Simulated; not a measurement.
# Tc(0001) / 4.5 Å / 1 layer Pd(111) / 4.5 Å / Tc(0001): current against voltage, part 2 of 2

How does Tc(0001) / 4.5 Å / 1 layer Pd(111) / 4.5 Å / Tc(0001) conduct as the bias rises, and where does the voltage fall?

unnamed code; plane-wave DFT, PBE, PAW files; density and current solved under bias between two reservoirs (Landauer), atoms on ideal sites; PAW set dft+soft_1.

So far. Step 2 (With a voltage probe of 50 meV): The biased cycles converged, and the potential of a lead differs from one period to the next by at most 63 meV, more than the few hundredths of an eV wanted.

### 3. Coherent transport alone

The probe is taken away, which leaves coherent transport: elastic scattering and the film's resonances stay, the loss of phase and energy in the film goes, and states bound in the film are filled by rule, by the side they lie on.

input.yaml reads:

```yaml
crystal:
  lattice:
    - [2.74, 0.0, 0.0]
    - [-1.37, 2.3729096064, 0.0]
    - [0.0, 0.0, 71.378]
  atoms:
    - { symbol: Tc, position: [0.3333333333, 0.6666666667, 0.0980694332] }
    - { symbol: Tc, position: [0.6666666667, 0.3333333333, 0.1288772451] }
    - { symbol: Tc, position: [0.3333333333, 0.6666666667, 0.159685057] }
    - { symbol: Tc, position: [0.6666666667, 0.3333333333, 0.190492869] }
    - { symbol: Tc, position: [0.3333333333, 0.6666666667, 0.2213006809] }
    - { symbol: Tc, position: [0.6666666667, 0.3333333333, 0.2521084928] }
    - { symbol: Tc, position: [0.3333333333, 0.6666666667, 0.2829163047] }
    - { symbol: Tc, position: [0.6666666667, 0.3333333333, 0.3137241167] }
    - { symbol: Tc, position: [0.3333333333, 0.6666666667, 0.3445319286] }
    - { symbol: Tc, position: [0.6666666667, 0.3333333333, 0.3753397405] }
    - { symbol: Tc, position: [0.3333333333, 0.6666666667, 0.4061475525] }
    - { symbol: Tc, position: [0.6666666667, 0.3333333333, 0.4369553644] }
    - { symbol: Pd, position: [0.0, 0.0, 0.5] }
    - { symbol: Tc, position: [0.6666666667, 0.3333333333, 0.5630446356] }
    - { symbol: Tc, position: [0.3333333333, 0.6666666667, 0.5938524475] }
    - { symbol: Tc, position: [0.6666666667, 0.3333333333, 0.6246602595] }
    - { symbol: Tc, position: [0.3333333333, 0.6666666667, 0.6554680714] }
    - { symbol: Tc, position: [0.6666666667, 0.3333333333, 0.6862758833] }
    - { symbol: Tc, position: [0.3333333333, 0.6666666667, 0.7170836953] }
    - { symbol: Tc, position: [0.6666666667, 0.3333333333, 0.7478915072] }
    - { symbol: Tc, position: [0.3333333333, 0.6666666667, 0.7786993191] }
    - { symbol: Tc, position: [0.6666666667, 0.3333333333, 0.809507131] }
    - { symbol: Tc, position: [0.3333333333, 0.6666666667, 0.840314943] }
    - { symbol: Tc, position: [0.6666666667, 0.3333333333, 0.8711227549] }
    - { symbol: Tc, position: [0.3333333333, 0.6666666667, 0.9019305668] }
kpoints:
  mp_grid: { grid: [8, 8, 1] }
hamiltonian:
  xc: pbe
  pseudopotentials: { kind: paw, paw: { Pd: "soft_1/Pd.paw" } }
scf:
  occupations: { method: fermi_dirac, width: 0.1 }
  max_iter: 80
output:
  current_voltage:
    leads: [[5, 7], [18, 20]]
    bias: [0.5]
    kmesh: [16, 16]
    de: 0.036
    electrode_ends: [11, 13]
  write_potential: true
  write_density: true
  volumetric_format: npy
```

Run with:

```console
$ dft run input.yaml --threads 4 --pin off --max-ram 15360MiB --backend cpu --events-out ev --progress --plain --runs-dir out
```

Numbers of over 12 decimals in the logs are rounded to 6 here.

Log:

```text
[...]
Crystal: 25 atoms, lattice volume = 464.084 Å³
Basis set: ecut = 500 eV, 11421 PW (Γ)
Bands: 227, of which v1, the nominal top of the filled ones, is band 189 counted from 1 (188 counted from 0)
Symmetry: 12 space group operations
[...]
k-points: 10 of 64 (time reversal used)
[...]
SCF iter   1: F=—  HF=-136572.960694 eV  |F-HF|=—  |Δ(HF+E_count)|=         —  Δρ=2.12e-1  dr2=1.00e4  ethr=3.10e-3  ⟨swp⟩=6.6  Hψ=9404  notcnv=0  defer=1
[...]
SCF iter  14: F=-136521.456185 eV  HF=-136521.456185 eV  |F-HF|=2.10e-8  |Δ(HF+E_count)|=   8.29e-9  Δρ=8.51e-7  dr2=2.29e-8  ethr=2.65e-11  ⟨swp⟩=27.0  Hψ=14636  notcnv=0
SCF 1 converged in 14 iterations: F = -136521.456185 eV  dr2 = 2.29e-8
[...]
bias +0 V, iteration  1: dr2 2.48e-1 eV, mean Fermi level 16.1457 eV
bias +0 V, iteration  2: dr2 3.04e-3 eV, mean Fermi level 16.1472 eV
bias +0 V, iteration  3: dr2 6.59e-5 eV, mean Fermi level 16.1475 eV
bias +0 V, iteration  4: dr2 1.14e-5 eV, mean Fermi level 16.1475 eV
bias +0 V, iteration  5: dr2 2.08e-6 eV, mean Fermi level 16.1476 eV
bias +0 V, iteration  6: dr2 5.98e-8 eV, mean Fermi level 16.1476 eV
bias +0.5 V, iteration  1: dr2 9.69e2 eV, mean Fermi level 16.1604 eV
bias +0.5 V, iteration  2: dr2 1.00e1 eV, mean Fermi level 16.1496 eV
bias +0.5 V, iteration  3: dr2 3.68e-1 eV, mean Fermi level 16.1521 eV
bias +0.5 V, iteration  4: dr2 8.06e-3 eV, mean Fermi level 16.1542 eV
bias +0.5 V, iteration  5: dr2 1.25e-3 eV, mean Fermi level 16.1542 eV
bias +0.5 V, iteration  6: dr2 5.13e-5 eV, mean Fermi level 16.1544 eV
bias +0.5 V, iteration  7: dr2 9.01e-6 eV, mean Fermi level 16.1544 eV
bias +0.5 V, iteration  8: dr2 2.02e-6 eV, mean Fermi level 16.1544 eV
bias +0.5 V, iteration  9: dr2 1.68e-8 eV, mean Fermi level 16.1544 eV
transmission: 147 of 1470 steps passed
transmission: 294 of 1470 steps passed
[...]
transmission: 1470 of 1470 steps passed
[...]
SCF converged after 14 iterations
Free energy (F): -136521.456185 eV
[...]
Internal energy: -136520.607799 eV  (E = F + TS)
E sigma→0 (E₀):  -136521.031992 eV
Entropy (-TS):   -0.848385 eV (-33.935 meV/atom)
Fermi energy:    16.140852 eV
[...]
--- Band table (eV; the first three rows and the last of 10) ---
  k-point 0: bands = [... 185 lower, 15.1396, 15.1396, 15.1396, 15.2460, 15.2460, 15.2460, 15.2460, 15.4783, ... 34 higher]
  k-point 1: bands = [... 185 lower, 15.2885, 15.3220, 15.3280, 15.3287, 15.4241, 15.4241, 15.4631, 15.4896, ... 34 higher]
  k-point 2: bands = [... 185 lower, 15.6042, 15.6113, 15.6996, 15.6997, 15.9063, 15.9381, 15.9381, 16.1755, ... 34 higher]
  k-point 9: bands = [... 185 lower, 16.0003, 16.0003, 16.1004, 16.1004, 16.2758, 16.2759, 16.5999, 16.6001, ... 34 higher]
--- Current–voltage curve ---
[...]
electrodes : end at 31.19 and 40.19 Å
  density    : 375 bands, filled at a thermal energy of 1.000e-1 eV; current at 300 K
[...]
At 0 V the conductance is 4.4777e-6 S, 6.8869e13 S/m².
  At 0.5 V, more electrons lie in bound states, which couple to no lead and are filled by their side, than have moved since 0 V: before a thin film that holds them the field can be low. See output.current_voltage.electrode_ends.
```

Elapsed: 18 min, on 4 threads of Arm Neoverse V1, shared host; peak memory 5.3 GiB; 64 min of CPU time.

Numbers from this step:

* conductance at 0 V: 6.89e13 S/m²
* conductance at 0 V per cell: 0.05779 G₀
* current at 0.5 V: 1.75e-6 A
* voltage drop at 0.5 V: 0.4713 V
* I/V at the lowest positive bias, per cell: 0.04508 G₀

Cell area 6.502 Å². Table of current through one cell, I by bias:

```csv
bias (V),"current through one cell, I (μA)"
0.000,0
0.500,1.75
```

Curves for up to five of the biases; the window between the two Fermi levels is ±V/2. The transmission per spin, zone mean by energy, zero at the mean Fermi level; read off at these points:

| energy (eV) | 0 V | 0.5 V |
| --- | --- | --- |
| -0.540 | - | 0.0576 |
| -0.468 | - | 0.0513 |
| -0.360 | - | 0.104 |
| -0.288 | 0.113 | 0.0626 |
| -0.216 | 0.0767 | 0.0350 |
| -0.144 | 0.0937 | 0.0541 |
| -0.108 | 0.0881 | 0.0498 |
| -0.036 | 0.0517 | 0.0225 |
| 0.000 | 0.0937 | 0.0220 |
| 0.036 | 0.0566 | 0.0795 |
| 0.108 | 0.117 | 0.0599 |
| 0.216 | 0.113 | 0.0402 |
| 0.288 | 0.0884 | 0.0601 |
| 0.360 | - | 0.0325 |
| 0.468 | - | 0.0269 |
| 0.540 | - | 0.0386 |

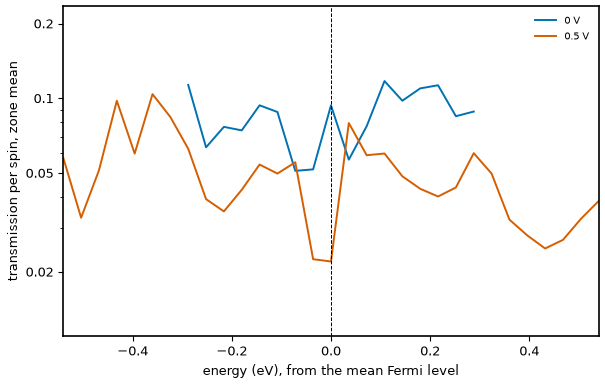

Transmission per spin, zone mean against energy.

Table of open channels of the leads at 0 V, zone mean by energy, zero at the Fermi level:

```
energy (eV)  channels left  channels right
     -0.288           1.52            1.52
     -0.252           1.56            1.56
     -0.216           1.61            1.61
     -0.180           1.52            1.52
     -0.144           1.56            1.56
     -0.108           1.52            1.52
     -0.072           1.38            1.38
     -0.036           1.38            1.38
      0.000           1.55            1.55
      0.036           1.59            1.59
      0.072           1.45            1.45
      0.108           1.55            1.55
      0.144           1.52            1.52
      0.180           1.41            1.41
      0.216           1.41            1.41
      0.252           1.41            1.41
      0.288           1.45            1.45
```

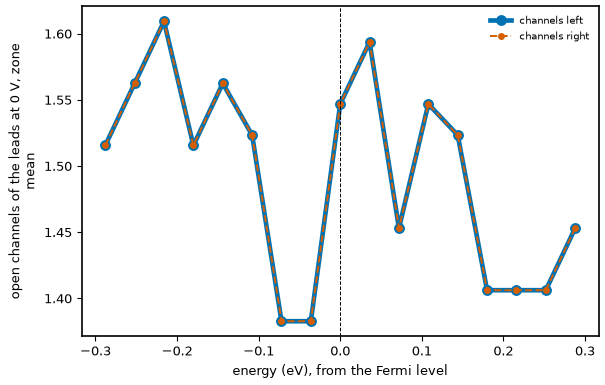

Open channels of the leads at 0 V, zone mean against energy.

The Hartree potential energy less that at 0 V, planar mean, 0.5 V by z:

```csv
z (Å),"Hartree potential energy less that at 0 V, planar mean, 0.5 V (eV)"
5,0.242
10,0.257
15,0.255
20,0.247
25,0.235
30,0.222
35,-0.0955
40,-0.202
45,-0.226
50,-0.233
55,-0.240
60,-0.243
65,-0.244
70,-0.0604
```

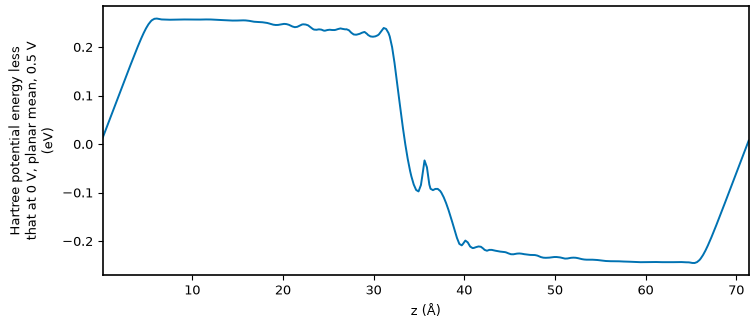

Hartree potential energy less that at 0 V, planar mean, 0.5 V, plotted against z.

The conductance at 0 V is 6.9e13 S/m², 7.0 % under the 7.4e13 S/m² of the last finished run.

### 4. What came out

| Quantity | Value |
| --- | --- |
| conductance at 0 V, with the probe | 7.4e13 S/m² |
| current density at 0.5 V, with the probe | 3.47e13 A/m² |
| voltage drop at 0.5 V, with the probe | 0.470 V |

What this shows: With the voltage probe the junction passes 3.5e13 A/m² at 0.5 V and has a conductance of 7.4e13 S/m² at 0 V. With 0.062 G0 per surface cell the junction lies between tunnelling and contact. 93.9 % of the bias falls between the cuts in the two leads at 0.5 V, the rest at the reservoirs. The leads' potential fails to repeat by up to 63 meV, more than the few hundredths of an eV wanted. On every other k-point the current with the probe differs by up to 22 % (at 0.5 V), so the mesh isn't converged. On every other k-point the current without the probe differs by up to 9.7 % (at 0.5 V), a sign, though no proof, that the mesh serves. With the voltage probe the current at 0.5 V is 1.29 times that of coherent transport alone; a probe lets electrons enter the film and leave at another wavevector and energy, and it also changes the film's filling under bias. Pd(111) is compressed by 0.38 % in plane to fit Tc(0001).

[Logs are printed without paths, hosts, clocks, repeated set-up lines and the standing remarks that a program may print on its own settings, such as how far it seeks lower states.]

[Hosts, paths, dates, database ids (printed as entryN), source tags and the programs' standing remarks are cut or masked in the printed files.]
